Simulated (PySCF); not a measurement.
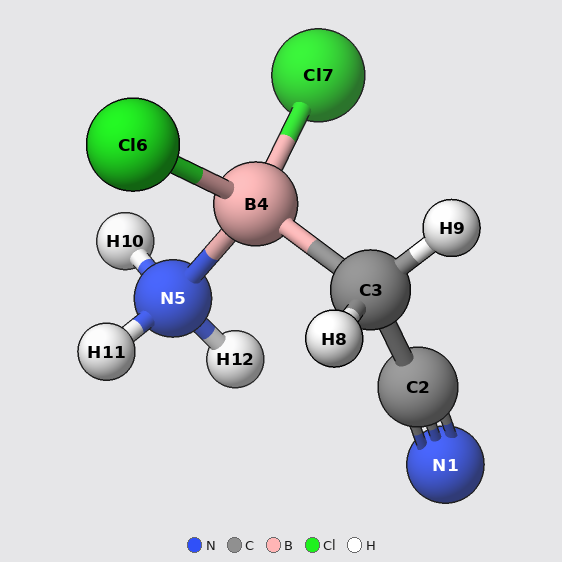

The geometry was computed by an optimisation with GFN2-xTB. No frequency run is at hand to confirm it as a minimum. Method: B3LYP/pcJ-1 indirect spin-spin coupling, non-relativistic, gas phase (PySCF 2.14.0). Isotopes: 11B, 13C, 1H, 15N.

Give the spin–spin coupling constants of these pairs, with the number of bonds between them: C3/B4, B4/N5, N5/H12, N1/C3, B4/H12, B4/H9, B4/H10, B4/H11, N1/B4, N1/H8, N1/H9, C2/N5, N5/H9.

| pair | bonds apart | J (Hz) |
| --- | --- | --- |
| C3, B4 | 1 | 60.7 |
| B4, N5 | 1 | −8.1 |
| N5, H12 | 1 | −74.0 |
| N1, C3 | 2 | 3.4 |
| B4, H12 | 2 | −1.9 |
| B4, H9 | 2 | −8.3 |
| B4, H10 | 2 | −3.6 |
| B4, H11 | 2 | −2.6 |
| N1, B4 | 3 | −0.9 |
| N1, H8 | 3 | −1.7 |
| N1, H9 | 3 | −1.6 |
| C2, N5 | 3 | −0.8 |
| N5, H9 | 3 | −2.2 |

The geometry is semi-empirical. Around B such bond lengths and angles can be off by a tenth of an ångström or more and by several degrees, and values that hang on the shape move with them.

The B3LYP/pcJ-1 indirect spin-spin coupling run behind this (12 atoms in its input) took 68 s of wall time on one thread of Arm Neoverse V1, with a peak memory of 1 GiB. The host was shared, so the time is rough.
